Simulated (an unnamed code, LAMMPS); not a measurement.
# Relaxing amorphous SiO2 (84 atoms), part 4 of 4

Aim: bring amorphous SiO2 (84 atoms) to a nearby minimum of the energy and see what moves.

unnamed code; Kohn-Sham DFT, PBE, PAW (set soft_2), plane waves.

The cell: 28 Si and 56 O. The quench rate of 50 K/ps is many orders above laboratory rates. The network of bonds at the start is that of the classical potential that made the cell. Only the Γ point is sampled in the main run, in a cell whose shortest periodic width is 11 Å.

So far. Step 4 (Cell and atoms relaxed): The relaxation changed the energy by -43.6 meV/atom, and atoms moved by 0.17 Å r.m.s., 0.45 Å at most. Step 7 (K-mesh 2×2×2): Forces differ from those of the single point at the relaxed geometry by 3.5 meV/Å r.m.s.; the energy by -0.60 meV/atom and the gap by -0.044 eV. It took 98 s and 8 cycles; the reference's time can't be set against it, since the two runs asked for unlike analyses.

## 8. Functional HSE06

HSE06 mixes in a quarter of exact exchange at short range, which counters self-interaction, at a higher cost.

This step: Kohn-Sham DFT, HSE06, PAW (set soft_2), plane waves (unnamed code).

input.yaml

```yaml
crystal:
  lattice:
    - [10.66997, 0.02259, 0.0101]
    - [0.02259, 10.80215, 0.10207]
    - [0.0101, 0.10207, 10.54691]
  atoms:
    [... the 84 atom lines of step 6 ...]
kpoints:
  mp_grid: { grid: [1, 1, 1] }
hamiltonian:
  xc: hse06
scf:
  occupations: { method: fermi_dirac, width: 0.025 }
output:
  forces: true
  stress: true
  populations: true
  dos:
    method: { smearing: { sigma: 0.08 } }
    de: 0.05
    projected: { site_lists: { O: [O], Si: [Si] } }
  eigenvalues: true
```

Run with:

```console
$ dft run input.yaml --threads 4 --pin off --max-ram 8192MiB --backend cpu --events-out ev --progress --plain --runs-dir out
```

Numbers of over 12 decimals in the logs are rounded to 6 here.

The log of the run:

```text
Warning: output.stress: scf.convergence.dr2_threshold = 1e-7 eV (the SCF's general default) is looser than the 1.6e-9 eV advised for a printed stress (1e-10 eV for each atom of the cell: 84, of which 16 are counted). What an SCF threshold leaves in a stress goes as its square root, and in the free energy as the threshold itself, and one threshold admits the most on a small cell: [...]
Warning: output.stress: scf.exx.energy_threshold = 1e-6 eV is looser than the 1.6e-7 eV advised for a stress under a hybrid functional (1e-8 eV for each atom of the cell: 84, of which 16 are counted). Every SCF of the exchange loop can meet its threshold on dr2 while the loop round them stops early: [...]
exact exchange: scf.exx.singularity resolves to wigner_seitz, which cuts the screened interaction at the faces of the exchange supercell's Wigner-Seitz cell, so that each pair interacts once, at the shortest of its separations (the periodic images that this leaves out come, [...]
[...]
Crystal: 84 atoms, lattice volume = 1215.505 Å³
Basis set: ecut = 420 eV, 23721 PW (Γ), exchange–correlation on 144×150×144 points (8 copies of the dense FFT grid, shifted against one another)
Bands: 308, of which v1, the nominal top of the filled ones, is band 224 counted from 1 (223 counted from 0)
Symmetry: 1 space group operations
[...]
k-points: 1
[...]
SCF iter   1: F=—  HF=-49666.830342 eV  |F-HF|=—  |Δ(HF+E_count)|=         —  Δρ=1.88e-3  dr2=4.95e-2  ethr=1.77e-3  ⟨swp⟩=13.0  Hψ=1867  notcnv=0
[...]
SCF iter   3: F=-49666.851057 eV  HF=-49666.849838 eV  |F-HF|=1.22e-3  |Δ(HF+E_count)|=   2.04e-3  Δρ=5.07e-4  dr2=1.54e-3  ethr=2.34e-6  ⟨swp⟩=5.0  Hψ=835  notcnv=0
SCF 1 stopped early in 3 iterations: F = -49666.851057 eV  dr2 = 1.54e-3
[...]
Exchange kernel: α = 0.2500, screened, ω = 0.2079 Å⁻¹, Wigner–Seitz truncation, v(0) = 935.5593 eV·Å³, q-mesh 1×1×1, nearest image of the exchange supercell L = 10.55 Å, pair-density grid 54×54×54, without the augmentation charges, whose exchange is taken in its separable form (sized by the pseudopotential files, [...]
Frozen-core exchange: fock
SCF iter   1: F=—  HF=-49675.590334 eV  |F-HF|=—  |Δ(HF+E_count)|=         —  Δρ=6.62e-3  dr2=4.25e-1  ethr=3.43e-6  ⟨swp⟩=15.0  Hψ=1646  notcnv=0
[...]
SCF iter   6: F=—  HF=-49675.578578 eV  |F-HF|=—  |Δ(HF+E_count)|=   1.15e-4  Δρ=7.88e-5  dr2=7.83e-5  ethr=5.13e-8  ⟨swp⟩=4.0  Hψ=802  notcnv=0
SCF iter   7: F=-49675.578552 eV  HF=-49675.578556 eV  |F-HF|=4.03e-6  |Δ(HF+E_count)|=   2.13e-5  Δρ=1.92e-5  dr2=1.44e-5  ethr=1.50e-8  ⟨swp⟩=3.0  Hψ=701  notcnv=0
SCF 2 stopped early in 7 iterations: F = -49675.578552 eV  dr2 = 1.44e-5
  Residual-converged pass: ⟨swp⟩=4.0  Hψ=869  notcnv=0  max |occ|·‖R‖ = 4.4e-6 eV (tolerance 6.7e-6 eV)  dr2=1.43e-5  dr2_onsite=1.51e-7  max |Δocc| = 0.0e0
[...]
hybrid outer 1: dexx = +1.624e-1 eV, tail = 1.55e-4 eV
[...]
Frozen-core exchange: fock
SCF iter   1: F=—  HF=-49675.576519 eV  |F-HF|=—  |Δ(HF+E_count)|=         —  Δρ=3.13e-5  dr2=6.13e-6  ethr=1.73e-7  ⟨swp⟩=19.0  Hψ=1057  notcnv=0
[...]
SCF iter   5: F=-49675.576520 eV  HF=-49675.576520 eV  |F-HF|=7.06e-10  |Δ(HF+E_count)|=   6.88e-9  Δρ=3.49e-7  dr2=1.59e-9  ethr=5.41e-12  ⟨swp⟩=5.0  Hψ=665  notcnv=0  defer=4
SCF 3 converged in 5 iterations: F = -49675.576520 eV  dr2 = 1.59e-9
[...]
hybrid outer 2: dexx = +1.903e-6 eV, tail = 2.75e-8 eV, Δε = 7.45e-4 eV (about 1.00e-5 eV left of the loop's levels), ΔF = 3.90e-3 eV/Å (tail 2.54e-4)
hybrid SCF converged: 2 outer / 12 inner (+3 warm-up), last move |dexx| = 1.90e-6 eV, tail = 2.75e-8 eV
Stability not checked: this state was not tested for a lower state beside it, because the functional holds exact exchange (a hybrid, or Hartree-Fock), whose exchange loop this test does not read (fock_operator; see scf.lower_state_search)
Free energy (F): -49675.576520 eV
Frozen-core exchange: fock
[...]
Internal energy: -49675.576520 eV  (E = F + TS)
E sigma→0 (E₀):  -49675.576520 eV
Fermi energy:    3.549524 eV
[...]
Σ components = -49675.576520   (vs F -49675.576520, Δ=0.00e0)
--- Forces (eV/Å), atoms counted from 1 ---
  atom   1  Si     0.03097150     0.12429293     0.00020161
  atom   2  Si     0.01725715    -0.14131104    -0.04147288
  atom   3  Si    -0.04229451     0.06949742    -0.01860901
  atom   4  Si    -0.08724692    -0.01988307     0.02425992
[...]
atom  84  O      0.04287785    -0.15022766     0.01051847
  max |Σ_I F_I| component: 2.14e-4 eV/Å
--- Stress (GPa, compression-positive) ---
       -4.767610      -0.047721      -0.044569
       -0.047722      -4.687578       0.003363
       -0.044568       0.003358      -4.920719
  P = ⅓ Tr σ = -4.7920 GPa (-47.920 kbar)
--- Band table (eV) ---
[...]
--- Löwdin populations: 84 sites ---
  site symbol       q [e]
     0     Si      2.1649
     1     Si      2.1630
     2     Si      2.1353
[...]
83      O      6.8257
  spilling = 0.013968 (of n_electrons = 448.000000)
```

Elapsed: 2.8 min, on 4 threads of Arm Neoverse V2, shared host; peak memory 3.3 GiB.

The program notes that the exchange threshold is loose for the stress and the SCF threshold is loose for the stress.

Geometry and reference: those of the single point at the relaxed geometry.

Forces differ from those of the single point at the relaxed geometry by 195 meV/Å r.m.s.; the pressure by -4.8 GPa and the gap by +1.8 eV. It took 2.8 min and 15 cycles; the reference's time can't be set against it, since the two runs asked for unlike analyses.

Numbers from this run:

- free energy: -49675.5765 eV
- free energy per atom: -591.3759 eV/atom
- SCF cycles: 15
- pressure: -4.792 GPa
- r.m.s. force component: 0.1954 eV/Å
- longest force: 0.8717 eV/Å
- Fermi energy: 3.55 eV
- gap (highest filled to lowest empty level): 7.127 eV
- spilling of the projection: 0.01397

Length of the force by element:

```
element  coordination  atoms  mean length of the force (eV/Å)  spread   least   most
      O           all     56                            0.381   0.150   0.103  0.872
     Si           all     28                           0.0786  0.0404  0.0191  0.198
```

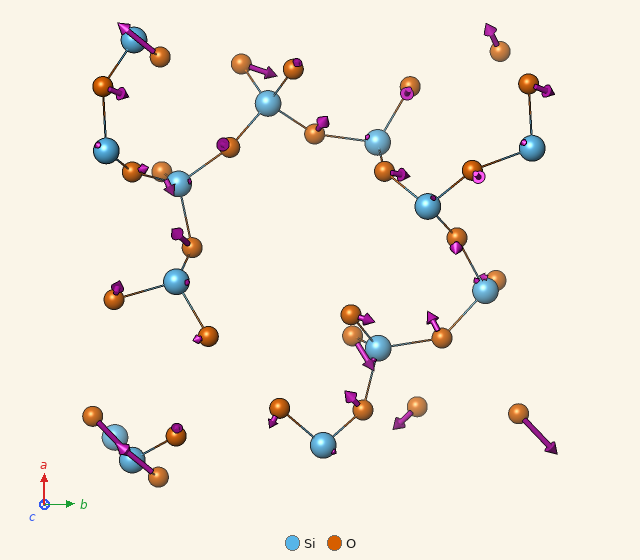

Forces as arrows; the longest in the cell is 0.872 eV/Å. Drawn is a slice 4 Å thick, seen along the normal of the ab plane. Bonds to atoms that aren't drawn are left out.

Löwdin charges by element (they lack the spilled electrons, 0.074 e an atom on average):

```csv
element,coordination,atoms,mean charge (e),spread,least,most
O,all,56,-0.812,0.0089,-0.838,-0.795
Si,all,28,1.85,0.0076,1.84,1.86
```

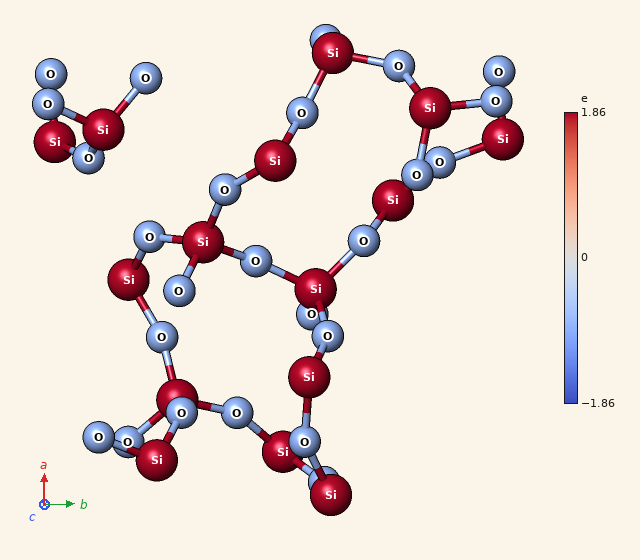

Atoms coloured by Löwdin charge. Drawn is a slice 5 Å thick, seen along the normal of the ab plane.

States in the cell by windows of 1 eV, zero at the Fermi level; the larger projections on atomic orbitals stand beside the total:

| from (eV) | to (eV) | total | O p | Si p |
| --- | --- | --- | --- | --- |
| -14 | -13 | 0.1 | 0.0 | 0.0 |
| -13 | -12 | 14.2 | 9.5 | 0.5 |
| -12 | -11 | 13.9 | 9.5 | 0.9 |
| -11 | -10 | 17.8 | 12.8 | 2.0 |
| -10 | -9 | 26.9 | 20.4 | 5.2 |
| -9 | -8 | 36.4 | 28.5 | 6.9 |
| -8 | -7 | 15.1 | 12.1 | 1.9 |
| -7 | -6 | 50.1 | 43.7 | 3.5 |
| -6 | -5 | 67.6 | 62.9 | 2.1 |
| -5 | -4 | 63.3 | 60.5 | 1.2 |
| -4 | -3 | 30.6 | 29.9 | 0.2 |
| -3 | 3 | 0.0 | 0.0 | 0.0 |
| 3 | 4 | 2.0 | 0.1 | 0.1 |
| 4 | 5 | 0.2 | 0.0 | 0.1 |

Between -25 and -14 eV lie 112 more states.

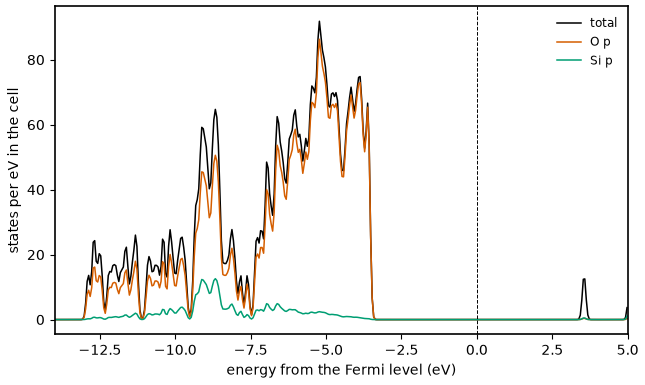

Total and projected density of states, with the broadening of the input.

The levels nearest the highest filled one (over half full), pooled over k-points and spins:

```
level less the highest filled one (eV)  occupation
                                -0.137           2
                               -0.0692           2
                               -0.0508           2
                               -0.0425           2
                               -0.0092           2
                                     0           2
                                  7.13           0
                                  8.65           0
                                  8.93           0
                                  8.98           0
                                  9.02           0
                                  9.14           0
```

## 9. Functional r2SCAN (500 eV)

The meta-GGA r2SCAN uses the kinetic energy density as well as the density and its gradient. Besides, the cutoff goes from 420 to 500 eV.

This step: Kohn-Sham DFT, r2SCAN, PAW (set soft_2), plane waves (unnamed code).

Changes to input.yaml since step 8:

```diff
@@ -10,3 +10,3 @@
 hamiltonian:
-  xc: hse06
+  xc: r2scan
 scf:
```

The log of the run:

```text
[...]
Crystal: 84 atoms, lattice volume = 1215.505 Å³
Basis set: ecut = 500 eV, 30899 PW (Γ), exchange–correlation on 320×320×320 points (64 copies of the dense FFT grid, shifted against one another)
Bands: 308, of which v1, the nominal top of the filled ones, is band 224 counted from 1 (223 counted from 0)
Symmetry: 1 space group operations
[...]
k-points: 1
[...]
SCF iter   1: F=—  HF=-49831.873283 eV  |F-HF|=—  |Δ(HF+E_count)|=         —  Δρ=7.12e-3  dr2=6.52e-1  dr2_τ=6.89e0  ethr=1.77e-3  ⟨swp⟩=7.0  Hψ=1533  notcnv=0  defer=47
[...]
SCF iter   8: F=—  HF=-49834.092668 eV  |F-HF|=—  |Δ(HF+E_count)|=   2.65e-7  Δρ=3.47e-6  dr2=1.31e-7  dr2_τ=1.12e-8  ethr=2.23e-11  ⟨swp⟩=14.0  Hψ=1890  notcnv=0
SCF iter   9: F=-49834.092668 eV  HF=-49834.092668 eV  |F-HF|=1.75e-10  |Δ(HF+E_count)|=   1.62e-8  Δρ=6.36e-7  dr2=5.11e-9  dr2_τ=2.27e-10  ethr=2.23e-11  ⟨swp⟩=4.0  Hψ=882  notcnv=0
SCF 1 converged in 9 iterations: F = -49834.092668 eV  dr2 = 5.11e-9
[...]
SCF converged after 9 iterations
Free energy (F): -49834.092668 eV
[...]
Internal energy: -49834.092668 eV  (E = F + TS)
E sigma→0 (E₀):  -49834.092668 eV
Fermi energy:    3.868518 eV
[...]
Σ components = -49834.092668   (vs F -49834.092668, Δ=0.00e0)
--- Forces (eV/Å), atoms counted from 1 ---
  atom   1  Si     0.06642192     0.14344191     0.00373311
  atom   2  Si     0.00592344    -0.13806094    -0.03567422
  atom   3  Si    -0.03950232     0.09184146    -0.01767019
  atom   4  Si    -0.06331974    -0.05370806     0.01496325
[...]
atom  84  O      0.03518783    -0.11462603     0.00305545
  max |Σ_I F_I| component: 2.06e-4 eV/Å
--- Stress (GPa, compression-positive) ---
       -4.713514      -0.054554      -0.025812
       -0.054553      -4.637805       0.008848
       -0.025813       0.008847      -4.788070
  P = ⅓ Tr σ = -4.7131 GPa (-47.131 kbar)
--- Band table (eV) ---
[...]
--- Löwdin populations: 84 sites ---
  site symbol       q [e]
     0     Si      2.1605
     1     Si      2.1591
     2     Si      2.1311
[...]
83      O      6.8284
  spilling = 0.013759 (of n_electrons = 448.000000)
```

The job ended after 34 s (4 threads; peak memory 3 GiB).

Geometry and reference: those of the single point at the relaxed geometry.

Forces differ from those of the single point at the relaxed geometry by 161 meV/Å r.m.s.; the pressure by -4.7 GPa and the gap by +0.69 eV. It took 34 s and 9 cycles; the reference's time can't be set against it, since the two runs asked for unlike analyses.

## 10. Functional PBEsol

PBEsol restores the gradient expansion of exchange for slowly varying densities and usually gives shorter bonds in solids than PBE.

This step: Kohn-Sham DFT, PBEsol, PAW (set soft_2), plane waves (unnamed code).

Changes to input.yaml since step 9:

```diff
@@ -10,3 +10,3 @@
 hamiltonian:
-  xc: r2scan
+  xc: pbesol
 scf:
```

The log of the run:

```text
[...]
Crystal: 84 atoms, lattice volume = 1215.505 Å³
Basis set: ecut = 420 eV, 23721 PW (Γ), exchange–correlation on 144×150×144 points (8 copies of the dense FFT grid, shifted against one another)
Bands: 308, of which v1, the nominal top of the filled ones, is band 224 counted from 1 (223 counted from 0)
Symmetry: 1 space group operations
[...]
k-points: 1
[...]
SCF iter   1: F=—  HF=-48898.388664 eV  |F-HF|=—  |Δ(HF+E_count)|=         —  Δρ=1.14e-2  dr2=1.22e0  ethr=1.77e-3  ⟨swp⟩=7.0  Hψ=1547  notcnv=0  defer=46
[...]
SCF iter   7: F=—  HF=-48898.034389 eV  |F-HF|=—  |Δ(HF+E_count)|=   3.26e-6  Δρ=8.61e-6  dr2=6.82e-7  ethr=5.80e-10  ⟨swp⟩=2.0  Hψ=456  notcnv=0  defer=76
SCF iter   8: F=-48898.034389 eV  HF=-48898.034389 eV  |F-HF|=1.12e-8  |Δ(HF+E_count)|=   4.67e-9  Δρ=1.85e-6  dr2=3.55e-8  ethr=2.23e-11  ⟨swp⟩=13.0  Hψ=2013  notcnv=0
SCF 1 converged in 8 iterations: F = -48898.034389 eV  dr2 = 3.55e-8
[...]
SCF converged after 8 iterations
Free energy (F): -48898.034389 eV
[...]
Internal energy: -48898.034389 eV  (E = F + TS)
E sigma→0 (E₀):  -48898.034389 eV
Fermi energy:    3.859344 eV
[...]
Σ components = -48898.034389   (vs F -48898.034389, Δ=0.00e0)
--- Forces (eV/Å), atoms counted from 1 ---
  atom   1  Si    -0.02141579     0.01204261    -0.02625869
  atom   2  Si    -0.02138912     0.02348956     0.00455224
  atom   3  Si     0.01289846     0.00964420    -0.01468015
  atom   4  Si    -0.05759797    -0.00297385    -0.02874212
[...]
atom  84  O      0.01520692    -0.05284283     0.00476966
  max |Σ_I F_I| component: 3.20e-5 eV/Å
--- Stress (GPa, compression-positive) ---
       -2.492554      -0.009987      -0.030845
       -0.009987      -2.399372       0.006223
       -0.030844       0.006222      -2.486005
  P = ⅓ Tr σ = -2.4593 GPa (-24.593 kbar)
--- Band table (eV) ---
[...]
--- Löwdin populations: 84 sites ---
  site symbol       q [e]
     0     Si      2.2537
     1     Si      2.2538
     2     Si      2.2226
[...]
83      O      6.7798
  spilling = 0.013985 (of n_electrons = 448.000000)
```

Run time: 11 s. Hardware: 4 threads; peak memory 1.3 GiB.

Geometry and reference: those of the single point at the relaxed geometry.

Forces differ from those of the single point at the relaxed geometry by 59 meV/Å r.m.s.; the pressure by -2.4 GPa and the gap by -0.051 eV.

## 11. What each setting buys

Differences are against the single point at the relaxed geometry (Kohn-Sham DFT, PBE, PAW (set soft_2), plane waves), whose r.m.s. force component is 0.00205 eV/Å. Energies are set beside the reference only for runs with its functional, potentials and electron count. Times are for 4 threads of Arm Neoverse V2, shared host. The reference's time includes grids, which some other runs skip.

```csv
run,"Δ force, r.m.s. (meV/Å)",Δ energy (meV/atom),Δ pressure (GPa),Δ gap (eV),cycles,time,host memory (GiB)
reference,-,-,-,-,8,12 s,1.3
k-mesh 2×2×2,3.55,-0.599,0.01,-0.0445,8,98 s,6.9
functional HSE06,195,-,-4.78,1.83,15,2.8 min,3.3
functional r2SCAN (500 eV),161,-,-4.70,0.694,9,34 s,3.0
functional PBEsol,59.4,-,-2.44,-0.0506,8,11 s,1.3
```

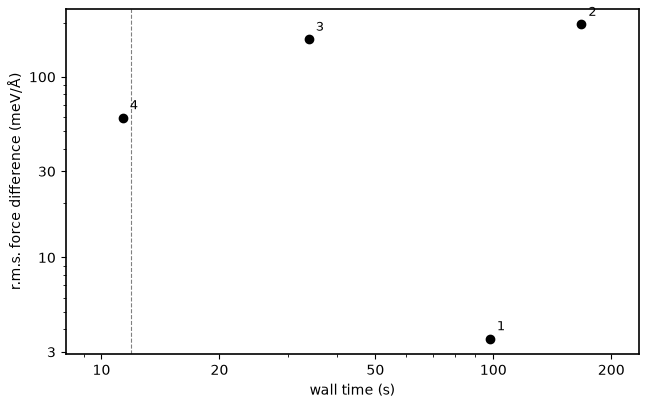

Force difference from the reference against wall time; the dashed line marks the reference's time. Points: 1 k-mesh 2×2×2; 2 functional HSE06; 3 functional r2SCAN (500 eV); 4 functional PBEsol.

## 12. Outcome

| Quantity | Value |
| --- | --- |
| energy change in the relaxation | -43.59 meV/atom |
| r.m.s. displacement | 0.174 Å |
| largest displacement | 0.445 Å |
| free energy per atom | -591.2717 eV/atom |
| pressure | -0.01502 GPa |
| r.m.s. force component | 0.00205 eV/Å |
| gap (highest filled to lowest empty level) | 5.296 eV |
| wall time of the 7 DFT runs | 6.8 min |

In words: Relaxation lowers the energy by 43.6 meV/atom and moves atoms by 0.17 Å r.m.s.; the r.m.s. force component goes from 0.79 to 0.0021 eV/Å. Displacements are taken in the final cell, so they leave out its strain. By the final cutoffs no bond was broken or made. The cell shrank by 4.3 % in volume. From the first step to the last the energy fell by 3.661 eV, across changes of basis, and the largest move was 0.44 Å (O32). The O-Si bonds go from 1.624 Å (spread 0.029) to 1.635 Å (spread 0.017). Counting bonds as in the table, all O atoms have 2 and all Si atoms have 4 bonded neighbours. 100 % of the oxygens bridge two formers (Si) and 0 % are non-bridging. The highest filled and lowest empty levels differ by 5.30 eV (at Γ alone); a semilocal functional tends to put such gaps too low. In a disordered cell it changes from sample to sample, and tail or defect levels can set it.

Among the changes of functional, dispersion, potentials or spin set against this reference, functional HSE06 moves the forces most, by 195 meV/Å r.m.s. The gap changes by +1.83 eV with HSE06.

**Limits.** The starting topology of bonds comes from the classical model; DFT moved the atoms only locally, and no bond changed.

Against the measurements quoted at the start:

| quantity | measured | this cell | difference | method of the measurement |
| --- | --- | --- | --- | --- |
| density | 2.2 g/cm³ | 2.30 g/cm³ | +4.5 % | tabulated bulk density |
| nearest Si–O distance | 1.61 Å | 1.64 Å | +1.6 % | high-energy XRD, PDF Gaussian fit |
| nearest Si–Si distance | 3.08 Å | 3.08 Å | +0.0 % | diffraction, Gaussian radial peak fit |
| nearest O–O distance | 2.63 Å | 2.65 Å | +0.8 % | diffraction, Gaussian radial peak fit |
| number of O about Si | 4 | 4 | +0.0 % | high-energy XRD, PDF Gaussian fit |
| Si–O–Si angle | 148.3 ° | 141 ° | -4.9 % | x-ray and neutron diffraction, model fit |

The cell differs from the measured distances by up to 1.6 %, neighbour counts by up to 0.0 %, angles by up to 4.9 % and density by up to 4.5 %. Distances of this cell are positions of the first main peak of g(r), or bond means where the peak is narrow; means over all bonds within a cutoff lie farther out for broad shells. The network comes from the model that made the cell; DFT moved the atoms only locally, and no bond changed. Our coordination numbers hang on a cutoff, and experiments count neighbours in their own ways.

[Logs are printed without paths, hosts, clocks, repeated set-up lines and the standing remarks that a program may print on its own settings, such as how far it seeks lower states.]

[Hosts, paths, dates, database ids (printed as entryN), source tags and the programs' standing remarks are cut or masked in the printed files.]
